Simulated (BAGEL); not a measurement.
# B3LYP/6-31G(d) (density fitting with qzvpp-jkfit, spherical functions) run of CH5ClGa− (SMILES [CH3][GaH2-][Cl])

Aim: the energy change on altering one bond length of CH5ClGa− at B3LYP/6-31G* (density fitting with qzvpp-jkfit, spherical functions), from 2 runs. 

The calculation is run with BAGEL 1.2.2.

2 further runs of the same task are left out: 1 that didn't finish, 1 set aside as unsound or not needed.

## 1. The molecule

The species is CH5ClGa− (8 atoms), meant as a singlet with charge -1. As SMILES, `[CH3][GaH2-][Cl]`. The shape comes from GFN2-xTB, which is rough for such elements, and wasn't checked as a minimum.

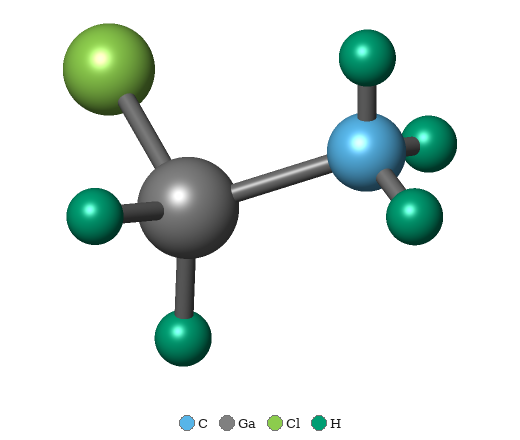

The structure, seen from a chosen angle (carbon blue, gallium grey, chlorine green, hydrogen teal).

## 2. A single-point energy at B3LYP/6-31G(d) (density fitting with qzvpp-jkfit, spherical functions)

job.json

```json
{ "bagel" : [

{
  "title" : "molecule",
  "basis" : "6-31gs.json",
  "df_basis" : "qzvpp-jkfit",
  "angstrom" : true,
  "geometry" : [
    { "atom" : "C", "xyz" : [   -0.637960,    0.871650,   -0.225700 ] },
    { "atom" : "Ga", "xyz" : [    0.489700,   -0.796190,    0.045540 ] },
    { "atom" : "Cl", "xyz" : [    1.480190,   -0.644310,    1.934430 ] },
    { "atom" : "H", "xyz" : [   -0.034200,    1.789090,   -0.191470 ] },
    { "atom" : "H", "xyz" : [   -1.400830,    0.983110,    0.557500 ] },
    { "atom" : "H", "xyz" : [   -1.175300,    0.892880,   -1.182260 ] },
    { "atom" : "H", "xyz" : [    1.621290,   -0.972240,   -1.025270 ] },
    { "atom" : "H", "xyz" : [   -0.342890,   -2.123990,    0.087220 ] }
  ]
},
{ "title" : "ks", "xc_func" : "b3lyp", "charge" : -1 },
{ "title" : "print", "file" : "orbitals.molden", "orbitals" : true }

]}
```

The basis set 6-31G* is read from a file made from the Basis Set Exchange's data (not shown).

Launch:

```sh
$ BAGEL_NUM_THREADS=1 BAGEL job.json > job.out
```

The program printed:

```text
* using 1 threads per process

  ===============================================================
  ===============================================================

  *** Geometry ***

  { "atom" : "C", "xyz" : [     -1.205570,      1.647180,     -0.426511 ] },
  { "atom" : "Ga", "xyz" : [      0.925399,     -1.504581,      0.086058 ] },
  { "atom" : "Cl", "xyz" : [      2.797154,     -1.217569,      3.655543 ] },
  { "atom" : "H", "xyz" : [     -0.064629,      3.380890,     -0.361826 ] },
  { "atom" : "H", "xyz" : [     -2.647185,      1.857809,      1.053522 ] },
  { "atom" : "H", "xyz" : [     -2.220995,      1.687299,     -2.234148 ] },
  { "atom" : "H", "xyz" : [      3.063794,     -1.837267,     -1.937480 ] },
  { "atom" : "H", "xyz" : [     -0.647968,     -4.013759,      0.164822 ] },

  Number of auxiliary basis functions:      559

  Since a DF basis is specified, we compute 2- and 3-index integrals:
    o Being stored without compression. Storage requirement is 0.024 GB

  Number of basis functions:       74
  Number of electrons      :       59

    * METHOD: MOLECULE                             0.36

  *** Kohn-Sham DFT ***

    * Removing 13763 points whose weight is below 1.00e-10
    * Grid points: 105485

  === Nuclear Repulsion ===
   260.1902315708

       - DIIS with orbital gradients will be used.

  === KS iteration (b3lyp / 6-31gs.json) ===
      0      -2350.04628092          0.11915528           0.84
      1      -2151.47087637          0.20748295           0.45
      2      -2308.57738184          0.13869054           0.44
      3      -2412.37154102          0.10412509           0.43
      4      -2370.09589057          0.23376948           0.42
      5      -2422.67100262          0.07710886           0.42
      6      -2418.22088861          0.19527316           0.41
      7      -2407.27607399          0.25682152           0.45
      8      -2418.20812601          0.08115001           0.47
      9      -2422.86734054          0.05637951           0.45
     10      -2425.97346729          0.01018382           0.45
     11      -2426.00701927          0.00477866           0.41
     12      -2426.02082655          0.00215254           0.43
     13      -2426.02351507          0.00089889           0.47
     14      -2426.02389930          0.00014561           0.42
     15      -2426.02390770          0.00003612           0.46
     16      -2426.02390825          0.00000816           0.45
     17      -2426.02390829          0.00000141           0.43
     18      -2426.02390829          0.00000087           0.43
     19      -2426.02390829          0.00000036           0.42
     20      -2426.02390829          0.00000005           0.44
     21      -2426.02390829          0.00000002           0.40
     22      -2426.02390829          0.00000000           0.41
    * SCF iteration converged.

    * Permanent dipole moment:
           (    0.348686,    -0.481678,     0.106379) a.u.

    * METHOD: KS                                  10.96

    * METHOD: PRINT                                0.01

  ===============================================================
```

Wall time 12 s (1 thread of Intel Xeon Platinum 8488C (Sapphire Rapids), shared host); peak memory 0.43 GiB.

## 3. The distorted shape, same level

dft.json

```json
{ "bagel" : [

{
  "title" : "molecule",
  "basis" : "6-31gs.json",
  "df_basis" : "qzvpp-jkfit",
  "angstrom" : true,
  "geometry" : [
    { "atom" : "C", "xyz" : [   -0.557340,    0.868465,   -0.082181 ] },
    { "atom" : "Ga", "xyz" : [    0.570320,   -0.799375,    0.189059 ] },
    { "atom" : "Cl", "xyz" : [    1.560810,   -0.647495,    2.077949 ] },
    { "atom" : "H", "xyz" : [    0.046420,    1.785905,   -0.047951 ] },
    { "atom" : "H", "xyz" : [   -1.320210,    0.979925,    0.701019 ] },
    { "atom" : "H", "xyz" : [   -1.175300,    0.892880,   -1.182260 ] },
    { "atom" : "H", "xyz" : [    1.701910,   -0.975425,   -0.881751 ] },
    { "atom" : "H", "xyz" : [   -0.262270,   -2.127175,    0.230739 ] }
  ]
},
{ "title" : "ks", "xc_func" : "b3lyp", "charge" : -1 },
{ "title" : "print", "file" : "orbitals.molden", "orbitals" : true }

]}
```

The basis set 6-31G* is read from a file made from the Basis Set Exchange's data (not shown).

Launch:

```sh
$ BAGEL_NUM_THREADS=1 BAGEL dft.json > dft.out
```

The program printed:

```text
* using 1 threads per process

  ===============================================================
  ===============================================================

  *** Geometry ***

  { "atom" : "C", "xyz" : [     -1.053220,      1.641161,     -0.155300 ] },
  { "atom" : "Ga", "xyz" : [      1.077749,     -1.510600,      0.357270 ] },
  { "atom" : "Cl", "xyz" : [      2.949503,     -1.223588,      3.926755 ] },
  { "atom" : "H", "xyz" : [      0.087721,      3.374871,     -0.090614 ] },
  { "atom" : "H", "xyz" : [     -2.494835,      1.851790,      1.324734 ] },
  { "atom" : "H", "xyz" : [     -2.220995,      1.687299,     -2.234148 ] },
  { "atom" : "H", "xyz" : [      3.216144,     -1.843286,     -1.666268 ] },
  { "atom" : "H", "xyz" : [     -0.495618,     -4.019778,      0.436034 ] },

  Number of auxiliary basis functions:      559

  Since a DF basis is specified, we compute 2- and 3-index integrals:
    o Being stored without compression. Storage requirement is 0.024 GB

  Number of basis functions:       74
  Number of electrons      :       59

    * METHOD: MOLECULE                             0.32

  *** Kohn-Sham DFT ***

    * Removing 13549 points whose weight is below 1.00e-10
    * Grid points: 105699

  === Nuclear Repulsion ===
   259.4279676150

       - DIIS with orbital gradients will be used.

  === KS iteration (b3lyp / 6-31gs.json) ===
      0      -2350.25903243          0.11906284           0.52
      1      -2152.38326859          0.20716509           0.48
      2      -2341.49038351          0.19000859           0.44
      3      -2400.15492413          0.15457269           0.45
      4      -2421.17197542          0.10473191           0.46
      5      -2411.44847265          0.13757661           0.47
      6      -2416.38244609          0.10595383           0.49
      7      -2349.04450159          0.18205848           0.49
      8      -2424.41919753          0.06287840           0.47
      9      -2424.81312073          0.05066509           0.47
     10      -2425.39447747          0.04119226           0.50
     11      -2425.81295376          0.02117695           0.55
     12      -2425.90057906          0.01910146           0.61
     13      -2426.00965006          0.00240288           0.52
     14      -2426.01230218          0.00079116           0.52
     15      -2426.01277708          0.00019151           0.51
     16      -2426.01280761          0.00002981           0.57
     17      -2426.01280834          0.00000776           0.49
     18      -2426.01280838          0.00000364           0.50
     19      -2426.01280838          0.00000070           0.48
     20      -2426.01280838          0.00000023           0.50
     21      -2426.01280838          0.00000007           0.63
     22      -2426.01280838          0.00000001           0.45
     23      -2426.01280838          0.00000000           0.52
    * SCF iteration converged.

    * Permanent dipole moment:
           (    0.289489,    -0.466778,     0.014654) a.u.

    * METHOD: KS                                  12.67

    * METHOD: PRINT                                0.01

  ===============================================================
```

Wall time 14 s (1 thread of Intel Xeon Platinum 8488C (Sapphire Rapids), shared host); peak memory 0.43 GiB.

## 4. Summary of results

Level: B3LYP/6-31G* (density fitting with qzvpp-jkfit, spherical functions).

| quantity | value |
| --- | --- |
| first shape: total energy | -2426.02391 Eh |
| first shape: HOMO energy | -1.76 eV |
| first shape: LUMO energy | 5.44 eV |
| first shape: HOMO–LUMO gap (to an unbound level, set by the basis) | 7.20 eV |
| distorted shape: total energy | -2426.01281 Eh |
| distorted shape: HOMO energy | -1.79 eV |
| distorted shape: LUMO energy | 5.48 eV |
| distorted shape: HOMO–LUMO gap (to an unbound level, set by the basis) | 7.27 eV |
| energy change with the C1–H6 bond stretched from 1.097 to 1.262 Å | 0.302 eV |

In words: With the C1–H6 bond stretched from 1.097 to 1.262 Å the energy rises by 0.30 eV (29.1 kJ/mol). The first shape isn't relaxed at this level, so the change isn't measured from a minimum.
